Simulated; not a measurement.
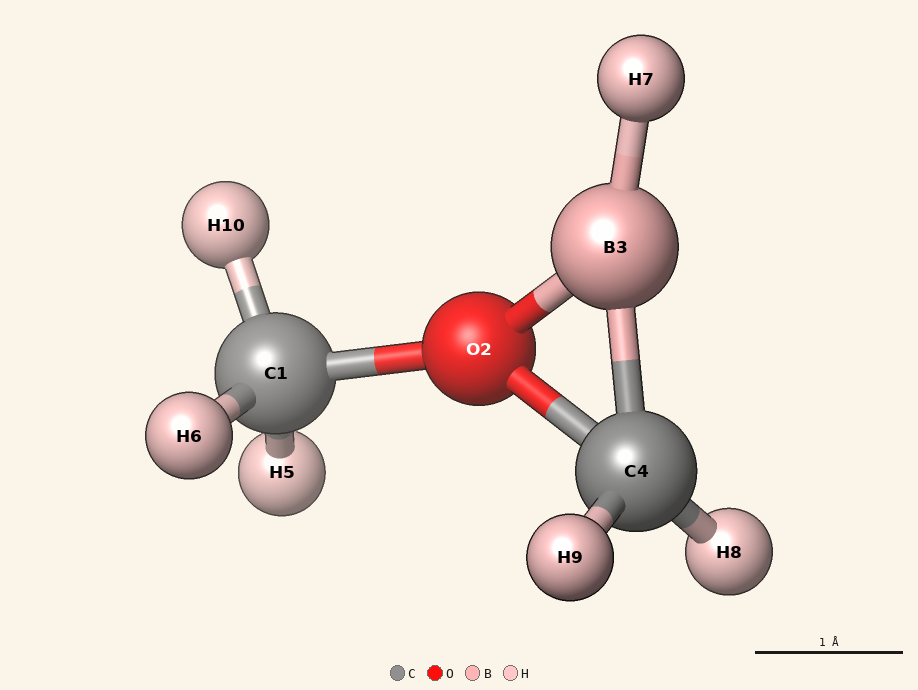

Orthographic view. Atoms fade into the background with distance from the viewer. Charge +1, singlet. The computed structure is the end point of a PBE-D4/def2-SVP optimisation. No frequency run is at hand to confirm it as a minimum.

Write a Z-matrix (Å, degrees) in the order of the atom numbers, with these reference atoms: 2 to 1; 3 to 2, 1; 4 to 3, 2, 1; 5 to 1, 2, 3; 6 to 1, 5, 2; 7 to 3, 2, 1; 8 to 4, 3, 7; 9 to 4, 8, 2; 10 to 1, 5, 6.

```
C  
O    1   1.478
B    2   1.390   1   149.5
C    3   1.540   2    64.3   1   140.2
H    1   1.104   2   106.7   3   164.4
H    1   1.106   5   112.3   2  -117.7
H    3   1.196   2   135.5   1   -36.3
H    4   1.104   3   123.3   7   -96.1
H    4   1.107   8   116.7   2   128.5
H    1   1.105   5   112.1   6  -127.3
```

Time and hardware: a run of the calculation behind this (10 atoms in its input) needed 62 s on 2 threads of Intel Xeon at 2.5 GHz. The host was shared with other jobs. The program was a development build.
